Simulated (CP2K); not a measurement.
# O 1s spectrum of methyl formate

Methyl formate (C₂H₄O₂) as a free molecule: its O 1s excitations, computed by linear-response time-dependent DFT in CP2K (PBE with 45 % exact exchange, aug-cc-pVDZ basis) at a relaxed geometry; the core level is corrected by the GW2X method. Each line is drawn as a Gaussian of 0.4 eV full width. Dashed lines mark the ionisation thresholds.

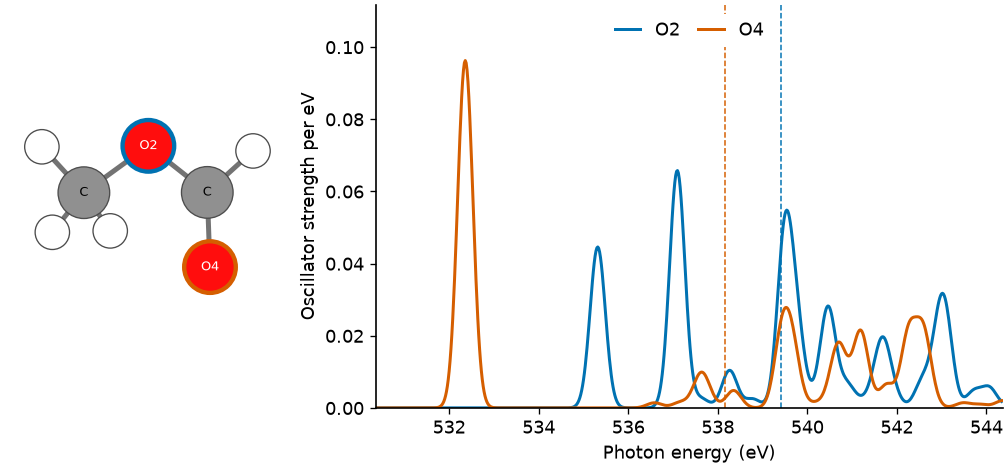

**Which O atom has its first maximum at the lowest photon energy?** O4 (bonded to C), at 532.4 eV.

**How far apart are the first maxima of O4 and O2?** 3.0 eV.

The level of O2 is the deepest: its ionisation energy, 539.4 eV, exceeds that of O4 by 1.2 eV. Measured lines are widened by vibrations, which aren't included, and lines and thresholds may lie up to about 3 eV away. Past the threshold the finite basis replaces the continuum by separate lines, which shouldn't be read one by one.

Cost of the run (CP2K, core-level spectrum, PBEh(45%), all-electron, C2H4O2, 8 atoms, basis aug-cc-pVDZ): 14 s of wall time on 2 threads of Arm Neoverse V2, shared host.
